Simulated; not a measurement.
**Geometry relaxation, with input and output: TiO**

System: TiO (C2/m, 8 atoms in the cell).
Method: DFT PBE+U, scalar-relativistic, plane waves, PAW, Ueff = 3 eV on Ti d.

The structure was built on a prototype by a generator; it need not be a known phase. The run did not end well. It belongs to a series of runs on one base structure; here: volume × 0.980. Figures and captions count atoms from 1; the log counts them from 0 in places.

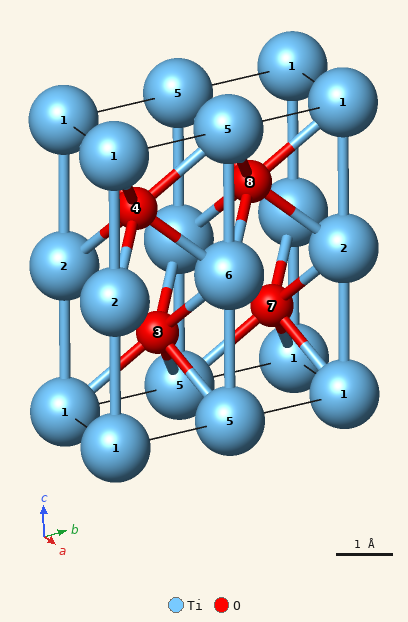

Fig. 1: The structure as given in the input (ball-and-stick view of the cell of the calculation, seen slightly off an axis; atoms are numbered from 1 in the order of the input). An atom can appear more than once, as a periodic image. Near neighbours in the periodic cell (some may lie outside the picture): Ti has 6 O at 2.20 to 2.25 Å and 2 Ti at 2.71 Å; O has 6 Ti at 2.20 to 2.25 Å.

**Outcome**

| quantity | value |
| --- | --- |
| outcome | stopped at the time limit |
| space group (tolerance 0.01 Å) | C2/m (12) |
| hardware | 2 threads of Arm Neoverse V2, 24 GiB of memory available, shared host |
| wall time | 74 s (CPU time 2.4 min) |
| peak memory | 1.5 GiB |

**Diagnosis**

The run was cut off by its time limit, so the output is incomplete. Warnings of the run: the occupation matrices lower the symmetry.

**Input file**
```yaml
crystal:
  lattice:
    - [3.0605643218, -0.016985807, -0.0293070694]
    - [-3.0899847735, 5.3520104319, 7.505e-07]
    - [-0.0405759977, -0.0234273238, 5.4178357652]
  atoms:
    - { symbol: Ti, position: [0.0, 0.0, 0.0], spin: 1.39 }
    - { symbol: Ti, position: [1.0, 0.0, 0.5], spin: 1.49 }
    - { symbol: O, position: [0.3307714455, 0.3326928614, 0.2515101594] }
    - { symbol: O, position: [0.6692285545, 0.1673071386, 0.7484898406] }
    - { symbol: Ti, position: [0.0, 0.5, 0.0], spin: -1.39 }
    - { symbol: Ti, position: [1.0, 0.5, 0.5], spin: -1.49 }
    - { symbol: O, position: [0.3307714455, 0.8326928614, 0.2515101594] }
    - { symbol: O, position: [0.6692285545, 0.6673071386, 0.7484898406] }
basis:
  ecutwfc: 420
  ecutrho_ratio: 4
kpoints:
  mp_grid: { grid: [10, 5, 6] }
hamiltonian:
  xc: pbe
  hubbard:
    sites:
      - { species: Ti, l: d, u_eff: 3.0, starting_ns: start.occupation_matrices }
    ns_hold: { iters: 6 }
scf:
  occupations: { method: gaussian, width: 0.05 }
  lower_state_search: "off"
output:
  forces: true
  stress: true
  eigenvalues: true
  populations: true
magnetization:
  spin_polarized: true
relax:
  f_tol: 0.01
  max_steps: 40
  cell: { stress_tol: 0.1, fix: [volume] }
```

Launched with:
```bash
dft run input.yaml --threads 2 --pin off --max-ram 2662MiB --backend cpu --events-out ev --progress --plain --runs-dir out
```

**What the program printed**
```
Warning: crystal.symmetry: narrowed to the stabiliser of the occupation matrices — unitary ops 2 → 2, anti-unitary 2 → 0; lowered by the specified shells (site 0, l: d), (site 1, l: d), (site 4, l: d), (site 5, l: d); largest admitted image defect 2.2e-16, smallest excluded 1.5e-4 — at a rounding scale rather than a splitting's, so precision (not physics) most likely lowered the group: (i) a fixed point transcribed at too few decimals — re-emit the block at full precision (to 7 decimals or more, rounded to nearest) from a symmetrised source (a converged report's `n_mat` / `n_mat_spinor`) (of a frozen-density pass: in the run whose state it reads); (ii) an ideal-frame block (an integer orbital projector, an idealised texture) on a cell whose axes stand turned off the Cartesian frame, by the skew part of `crystal.lattice` components quoted to fewer than ~8 significant digits (a pasted vc-relax cell, a converted CIF) or by a rigid turn of the whole cell — no re-emission of the block helps: idealise the lattice (type its vectors, and each `position_ang` with them, on the ideal axes at full precision, or, with the positions in fractional coordinates, give it by lengths and angles where the standard orientation, in which the cell is then laid, is the block's frame; more digits alone cure only the first) (of a frozen-density pass: in the run whose state it reads); (iii) or the lowering is deliberate and this small, and then it is physics — the group the occupation matrices admit
Ti: projections on atomic orbitals take those of the free atom [Ne] 3s2 3p6 3d2 4s2, of charge +0.00 (hamiltonian.pseudopotentials.projection_atoms); the dataset's partial waves leave at most 4.1e-7 of an orbital's norm unspanned inside its sphere
O: projections on atomic orbitals take those of the free atom [He] 2s2 2p4, of charge +0.00 (hamiltonian.pseudopotentials.projection_atoms); the dataset's partial waves leave at most 1.9e-8 of an orbital's norm unspanned inside its sphere
hamiltonian.hubbard.sites[].starting_ns: atoms 0, 1, 4, 5 take their starting occupation matrices from start.occupation_matrices, whose run converged (SHA-256 )
Engine: dft, aarch64-unknown-linux-gnu
Pseudopotentials: kind: paw
Pseudopotential: Ti, paw, valence charge 12, recommended cutoff 420 eV (normal), Ti.paw
Pseudopotential: O, paw, valence charge 6, recommended cutoff 420 eV (normal), O.paw
Functional definition: PBE
  parameter kappa = 0.804
  parameter beta = 0.06672455060314922
  exchange = pbe_x(kappa = kappa, mu = beta*pi^2/3)
  correlation = pbe_c(beta = beta)
Crystal: 8 atoms, lattice volume = 88.452 Å³
Basis set: ecut = 420 eV, 1723 PW (Γ), exchange–correlation on 48×90×80 points (8 copies of the dense FFT grid, shifted against one another)
Bands: 47, of which v1, the nominal top of the filled ones, is band 36 counted from 1 (35 counted from 0)
Symmetry: 2 space group operations
Space group: P-1 (ITA 2), of the structure as read, at distance tolerance 4.5e-5 Å
Magnetic group: BNS 2.7 (UNI 7), of the structure as read, at distance tolerance 4.5e-5 Å
k-points: 152 of 300
Non-local potential: Ti, projectors of the file, l = 0: 3, l = 1: 2, l = 2: 3, l = 3: 1
Non-local potential: O, projectors of the file, l = 0: 2, l = 1: 2, l = 2: 1
PAW form: soft (Blöchl's): semilocal exchange-correlation on the pseudo side does not see the compensation charge
PAW one-centre angular grid: Ti, 590 points (default); XC on 64 Gauss nodes
PAW one-centre angular grid: O, 110 points (default); XC on 64 Gauss nodes
Initial density: superposition of atomic densities (chi_scale 0.1, normalization cell, long waves kept (reshape's long-wave potential 0.00 eV rms))
Starting moments: Σ|m| = 5.76 μB on 4 of 8 sites
Starting magnetic order: antiferromagnet; a translation exchanges its spin sublattices: spin-degenerate at every k-point
Initial wavefunctions: pseudopotential atomic-orbital guess
Functional: x = pbe(κ = 0.804, μ = 0.2195149727645171), c = pbe(β = 0.06672455060314922)
SCF iter   1: F=—  HF=-12267.638298 eV  |F-HF|=—  |Δ(HF+E_count)|=         —  Δρ=7.05e-2 (↑7.05e-2 ↓7.05e-2)  dr2=1.10e1  dr2_m=1.01e0  M=0.000 μB ∫|m|=7.059 μB  β_m=1.00  ethr=3.10e-3  ⟨swp⟩=5.0  Hψ=53386  notcnv=0  defer=8
preconditioner: auto → Resta (q_TF=auto, 2.636 Å⁻¹)  ε∞=8.7  [insulator: Δε(μ)=0.136 eV  Ē_g=9.001 eV  σ=0.050 eV  W_gap=0.95  n_scr=36 (ndim 8)  ℏωp=25.0 eV  f_vac=0.000  D(μ)=0.05/eV (n_scr^D=0)  ε∞_Penn≈8.7]
spin=Collinear: Resta preconditioning applied to the charge; magnetization (m = ρ↑ − ρ↓) channel mixes plain (no charge-response kernel on spin).
SCF iter   2: F=—  HF=-12266.961350 eV  |F-HF|=—  |Δ(HF+E_count)|=   6.77e-1  Δρ=3.16e-2 (↑3.16e-2 ↓3.16e-2)  dr2=2.14e0  dr2_m=6.83e-2  M=0.000 μB ∫|m|=7.228 μB  β_m=1.00  ethr=3.10e-3  ⟨swp⟩=3.0  Hψ=30599  notcnv=0  defer=1240
SCF iter   3: F=—  HF=-12266.874054 eV  |F-HF|=—  |Δ(HF+E_count)|=   8.73e-2  Δρ=1.70e-2 (↑1.70e-2 ↓1.70e-2)  dr2=5.63e-1  dr2_m=1.31e-2  M=0.000 μB ∫|m|=7.192 μB  β_m=1.00  ethr=2.97e-3  ⟨swp⟩=2.4  Hψ=20237  notcnv=0  defer=1256
SCF iter   4: F=—  HF=-12266.962009 eV  |F-HF|=—  |Δ(HF+E_count)|=   8.80e-2  Δρ=5.44e-3 (↑5.44e-3 ↓5.44e-3)  dr2=4.79e-2  dr2_m=5.41e-3  M=0.000 μB ∫|m|=7.128 μB  β_m=0.30  ethr=7.82e-4  ⟨swp⟩=4.3  Hψ=27655  notcnv=0  defer=1256
SCF iter   5: F=—  HF=-12267.018524 eV  |F-HF|=—  |Δ(HF+E_count)|=   5.65e-2  Δρ=2.60e-3 (↑2.60e-3 ↓2.60e-3)  dr2=1.07e-2  dr2_m=1.33e-3  M=0.000 μB ∫|m|=7.144 μB  β_m=1.00  ethr=6.65e-5  ⟨swp⟩=2.1  Hψ=27246  notcnv=0  defer=1380
SCF iter   6: F=—  HF=-12267.050845 eV  |F-HF|=—  |Δ(HF+E_count)|=   3.23e-2  Δρ=1.18e-3 (↑1.18e-3 ↓1.18e-3)  dr2=1.70e-3  dr2_m=2.98e-5  M=0.000 μB ∫|m|=7.156 μB  β_m=1.00  ethr=1.49e-5  ⟨swp⟩=2.0  Hψ=20146  notcnv=0  defer=1380
SCF iter   7: F=—  HF=-12267.063289 eV  |F-HF|=—  |Δ(HF+E_count)|=   1.24e-2  Δρ=6.54e-4 (↑6.54e-4 ↓6.54e-4)  dr2=9.82e-4  dr2_m=1.65e-5  M=0.000 μB ∫|m|=7.157 μB  β_m=0.30  ethr=2.37e-6  ⟨swp⟩=2.0  Hψ=25816  notcnv=0  defer=1380
Mixer restart at iter 7: flushing history
SCF iter   8: F=—  HF=-12267.069281 eV  |F-HF|=—  |Δ(HF+E_count)|=         —  Δρ=2.08e-4 (↑2.08e-4 ↓2.08e-4)  dr2=5.13e-5  dr2_m=5.82e-6  M=0.000 μB ∫|m|=7.157 μB  β_m=0.30  ethr=1.36e-6  ⟨swp⟩=2.0  Hψ=18686  notcnv=0  defer=1380
SCF iter   9: F=—  HF=-12267.072378 eV  |F-HF|=—  |Δ(HF+E_count)|=   3.10e-3  Δρ=1.59e-4 (↑1.59e-4 ↓1.59e-4)  dr2=3.66e-5  dr2_m=3.61e-6  M=0.000 μB ∫|m|=7.156 μB  β_m=0.30  ethr=7.13e-8  ⟨swp⟩=2.0  Hψ=24214  notcnv=0  defer=1380
Mixer restart at iter 9: flushing history
spin-set hold released at iteration 9 (site moments contracting): the magnetisation degrees of freedom join the quasi-Newton model from the next iteration; the mixer history was flushed
SCF iter  10: F=—  HF=-12267.073925 eV  |F-HF|=—  |Δ(HF+E_count)|=   1.55e-3  Δρ=1.31e-4 (↑1.31e-4 ↓1.31e-4)  dr2=2.80e-5  dr2_m=2.92e-6  M=0.000 μB ∫|m|=7.155 μB  β_m=0.65  ethr=5.09e-8  ⟨swp⟩=2.0  Hψ=24053  notcnv=0  defer=1380
SCF iter  11: F=—  HF=-12267.075474 eV  |F-HF|=—  |Δ(HF+E_count)|=   1.55e-3  Δρ=6.52e-5 (↑6.50e-5 ↓6.52e-5)  dr2=3.89e-6  dr2_m=1.67e-6  M=0.000 μB ∫|m|=7.152 μB  β_m=0.82  ethr=3.90e-8  ⟨swp⟩=2.0  Hψ=24039  notcnv=0  defer=1380
SCF iter  12: F=—  HF=-12267.075481 eV  |F-HF|=—  |Δ(HF+E_count)|=   6.63e-6  Δρ=4.04e-5 (↑4.02e-5 ↓4.04e-5)  dr2=2.11e-6  dr2_m=5.47e-7  M=0.000 μB ∫|m|=7.151 μB  β_m=0.91  ethr=5.40e-9  ⟨swp⟩=2.0  Hψ=22250  notcnv=0  defer=1380
SCF iter  13: F=—  HF=-12267.075486 eV  |F-HF|=—  |Δ(HF+E_count)|=   5.39e-6  Δρ=3.10e-5 (↑3.08e-5 ↓3.10e-5)  dr2=1.90e-6  dr2_m=1.50e-7  M=0.000 μB ∫|m|=7.151 μB  β_m=0.96  ethr=2.93e-9  ⟨swp⟩=2.0  Hψ=23310  notcnv=0  defer=1380
SCF iter  14: F=—  HF=-12267.075488 eV  |F-HF|=—  |Δ(HF+E_count)|=   1.77e-6  Δρ=1.75e-5 (↑1.72e-5 ↓1.75e-5)  dr2=4.71e-7  dr2_m=8.24e-8  M=0.000 μB ∫|m|=7.151 μB  β_m=0.98  ethr=2.63e-9  ⟨swp⟩=2.0  Hψ=23270  notcnv=0  defer=1380
SCF iter  15: F=—  HF=-12267.075489 eV  |F-HF|=—  |Δ(HF+E_count)|=   9.87e-7  Δρ=1.31e-5 (↑1.27e-5 ↓1.31e-5)  dr2=2.40e-7  dr2_m=5.37e-8  M=0.000 μB ∫|m|=7.151 μB  β_m=0.99  ethr=6.54e-10  ⟨swp⟩=2.0  Hψ=23852  notcnv=0  defer=1380
SCF iter  16: F=—  HF=-12267.075490 eV  |F-HF|=—  |Δ(HF+E_count)|=   9.16e-7  Δρ=8.50e-6 (↑8.15e-6 ↓8.50e-6)  dr2=6.27e-8  dr2_m=2.67e-8  M=0.000 μB ∫|m|=7.151 μB  β_m=0.99  ethr=1.39e-10  ⟨swp⟩=11.2  Hψ=69709  notcnv=0
SCF iter  17: F=-12267.075491 eV  HF=-12267.075491 eV  |F-HF|=7.69e-8  |Δ(HF+E_count)|=   6.70e-7  Δρ=6.85e-6 (↑6.57e-6 ↓6.85e-6)  dr2=3.32e-8  dr2_m=1.71e-8  M=0.000 μB ∫|m|=7.151 μB  ethr=8.72e-11  ⟨swp⟩=5.0  Hψ=50734  notcnv=0
SCF 1 converged in 17 iterations: F = -12267.075491 eV  dr2 = 3.32e-8
  greatest PAW one-centre occupation: 0.999 electrons in one spin orbital (limit 2), on the Ti atom at site 0 (counted from 0), in its partial waves of l = 0
relax step   1: F+E_penalty+E_count = -12267.07549090 eV  Δ(F+E_penalty+E_count) = +0.000e0 eV  max|allowed force component| = 6.061e-1 eV/Å  Δτ_max = 0.0000 Å  P = +4.027 GPa  Ω = 88.452 Å³  fix = [volume]  reactions: volume +4.027 GPa  (17 SCF iters, dr2 threshold 1.00e-7 eV, accepted)
```

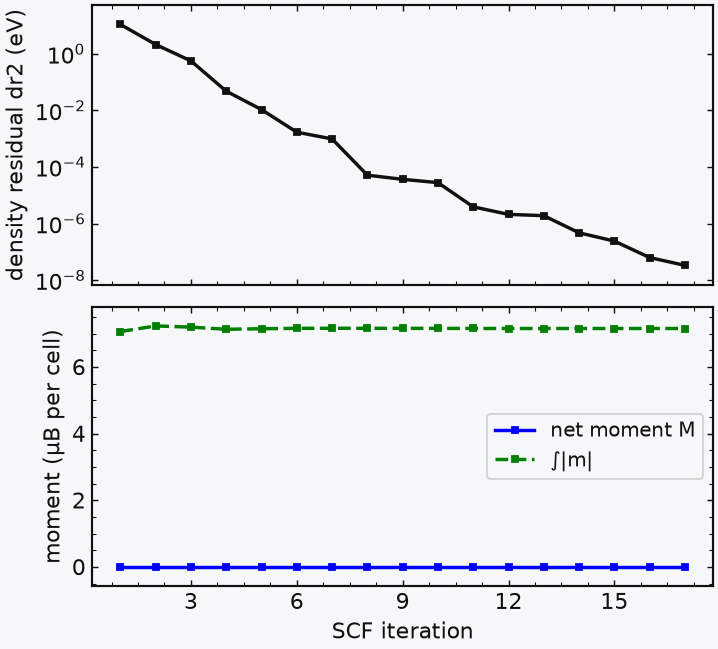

Fig. 2: Convergence of the self-consistent field: density residual dr2 and magnetic moment against the SCF iteration. The run ended after 17 iterations. The net moment stays at 0.0 μB per cell.

```
Step cancelled. What follows is not a result of the run: it is the report of the last solve that finished, which converged after 17 SCF iterations.
Magnetization: 0.0000 μB (36.0000 up, 36.0000 down)
Absolute magnetization: 7.1455 μB (∫|ρ↑−ρ↓|, with the PAW one-centre terms)
Spin contamination: 3.5806 ħ² per cell (⟨S²⟩ above its minimum at these occupations)
Per-site moments (μB) at R_I (Å): [(1.2418528704674143, 0.918748375629454), (1.3400956973566376, 0.9079935120615766), (0.0048132767349997685, 0.9079935120615766), (-0.004812784245156984, 0.907993512061577), (-1.2418537627861528, 0.9187483756294539), (-1.34009594712433, 0.9079935120615766), (-0.004812784245157042, 0.9079935120615766), (0.0048132767349996376, 0.9079935120615772)]
Free energy (F): -12267.075491 eV
Harris-Foulkes:  -12267.075491 eV  (|F-HF|=7.69e-8)
Internal energy: -12267.075491 eV  (E = F + TS)
E sigma→0 (E₀):  -12267.075491 eV
Fermi energy:    14.820066 eV
--- Per-component energies (eV) ---
  E_band       = -514.956405
  E_kinetic    = 1802.121755
  E_local      = -4124.086807  (includes V_loc(G=0)·N_el)
  E_nonlocal   = 241.510599
  E_hartree    = 1638.663705
  E_xc         = -687.572948
  E_vxc        = -867.796718  (∫ρ·V_xc dr)
  E_hubbard    = 5.596436  (on-site DFT+U / exact-exchange correction)
  E_vhub       = -5.107852  (the Hubbard potential's part of the band-sum identity)
  E_paw        = -4832.333183  (= ΣΔE_a)
  E_vpaw       = -838.940303  (= ΣTr[D̂ρ^β])
  E_aug_tail   = 0.010632  (compensation charges beyond the density's cutoff)
  E_ewald      = -6310.985679
  E_smearing   = -0.000000  (= −TS)
  E_closure    = -0.000000  (closes the sum)
  Σ components = -12267.075491   (vs F -12267.075491, Δ=0.00e0)
--- Specified on-site occupations, and those of the state reported ---
  electrons in the specified blocks: 10.8106 specified, 10.8671 found
  site 4 (l=d) ↓: largest change of an orbital's occupation 0.0089; electrons 2.1855 specified, 2.1836 found; spectral distance 0.0103
  site 0 (l=d) ↑: largest change of an orbital's occupation 0.0089; electrons 2.1854 specified, 2.1836 found; spectral distance 0.0103
  site 5 (l=d) ↓: largest change of an orbital's occupation 0.0070; electrons 2.3169 specified, 2.3192 found; spectral distance 0.0102
  site 1 (l=d) ↑: largest change of an orbital's occupation 0.0070; electrons 2.3170 specified, 2.3192 found; spectral distance 0.0102
  site 0 (l=d) ↓: largest change of an orbital's occupation 0.0043; electrons 0.4743 specified, 0.4892 found; spectral distance 0.0069
  site 4 (l=d) ↑: largest change of an orbital's occupation 0.0042; electrons 0.4743 specified, 0.4892 found; spectral distance 0.0069
  site 5 (l=d) ↑: largest change of an orbital's occupation 0.0041; electrons 0.4286 specified, 0.4415 found; spectral distance 0.0061
  site 1 (l=d) ↓: largest change of an orbital's occupation 0.0041; electrons 0.4286 specified, 0.4415 found; spectral distance 0.0061
--- Forces (eV/Å), atoms counted from 1 ---
  atom   1  Ti     0.00000000     0.00000000     0.00000000
  atom   2  Ti     0.00000000     0.00000000     0.00000000
  atom   3  O     -0.14482209     0.13910503    -0.60607466
  atom   4  O      0.14482464    -0.13910003     0.60605828
  atom   5  Ti     0.00000000     0.00000000     0.00000000
  atom   6  Ti     0.00000000     0.00000000     0.00000000
  atom   7  O     -0.14482464     0.13910003    -0.60605828
  atom   8  O      0.14482209    -0.13910503     0.60607466
  max |Σ_I F_I| component: 0.00e0 eV/Å
--- Stress (GPa, compression-positive) ---
        0.958781       0.449474       0.611557
        0.449156      -1.535878       1.285988
        0.611389       1.286072      12.657252
  P = ⅓ Tr σ = 4.0267 GPa (40.267 kbar)
--- Band table (eV; the first three rows and the last of 304) ---
  k-point 0 ↑: bands = ["-43.4878", "-42.6783", "-42.1076", "-41.1657", "-20.0632", "-19.8742", "-19.6956", "-19.0798", "-18.9451", "-18.8776", "-18.8710", "-18.5225", "-18.2240", "-17.7598", "-17.2520", "-17.1484", "-5.9581", "-5.1731", "-4.9822", "-4.8555", "6.5586", "6.7009", "8.2984", "8.3198", "8.8738", "8.9511", "9.0398", "9.1967", "9.8223", "10.0716", "10.4500", "10.5143", "11.8618", "13.0347", "13.3375", "14.1256", "15.1239", "15.5351", "15.9720", "16.6616", "16.8245", "17.2115", "17.3910", "17.6461", "18.1161", "18.1280", "18.5680"]
  k-point 1 ↑: bands = ["-43.4881", "-42.6779", "-42.1085", "-41.1680", "-20.0307", "-19.8728", "-19.6898", "-19.1201", "-18.9470", "-18.8766", "-18.8500", "-18.5157", "-18.2132", "-17.8015", "-17.2525", "-17.1494", "-5.8949", "-5.1491", "-5.0508", "-4.8728", "6.6796", "6.8263", "7.9504", "8.6033", "8.9187", "8.9519", "9.1132", "9.2689", "9.6784", "9.7554", "10.3244", "10.4019", "12.0849", "13.1471", "13.3631", "14.1576", "15.2805", "15.7624", "16.0954", "16.5327", "16.8150", "17.2606", "17.4104", "17.7250", "18.1630", "18.1701", "18.4210"]
  k-point 2 ↑: bands = ["-43.4885", "-42.6772", "-42.1101", "-41.1726", "-19.9597", "-19.8698", "-19.6700", "-19.2168", "-18.9498", "-18.8774", "-18.8040", "-18.4979", "-18.1759", "-17.9050", "-17.2534", "-17.1514", "-5.7212", "-5.2350", "-5.0852", "-4.9236", "6.9261", "7.2652", "7.5845", "8.7672", "8.8609", "8.9351", "9.1026", "9.3201", "9.4728", "9.5749", "10.0191", "10.1194", "12.4949", "13.3660", "13.4163", "14.2196", "15.5381", "15.9233", "16.1990", "16.7189", "16.9367", "17.4164", "17.5753", "17.9521", "18.0556", "18.2697", "18.3136"]
  k-point 151 ↓: bands = ["-43.4659", "-42.6549", "-42.0823", "-41.1438", "-20.0676", "-19.8970", "-19.7682", "-19.1460", "-19.0835", "-18.9638", "-18.8929", "-18.5147", "-18.2550", "-17.8109", "-17.5384", "-17.1351", "-5.0578", "-5.0500", "-4.9565", "-4.9532", "7.1362", "7.3766", "7.7421", "8.0374", "8.5184", "8.5278", "8.6785", "8.7256", "8.8372", "8.8631", "9.2635", "9.2904", "12.7065", "13.4464", "13.6058", "14.5379", "16.1316", "16.4198", "16.7254", "17.3445", "17.5208", "17.5914", "17.9174", "18.0142", "18.1239", "18.2622", "18.6203"]
End of that report.
Error: SIGTERM received: cancelled by the caller after 1 completed ionic steps
```
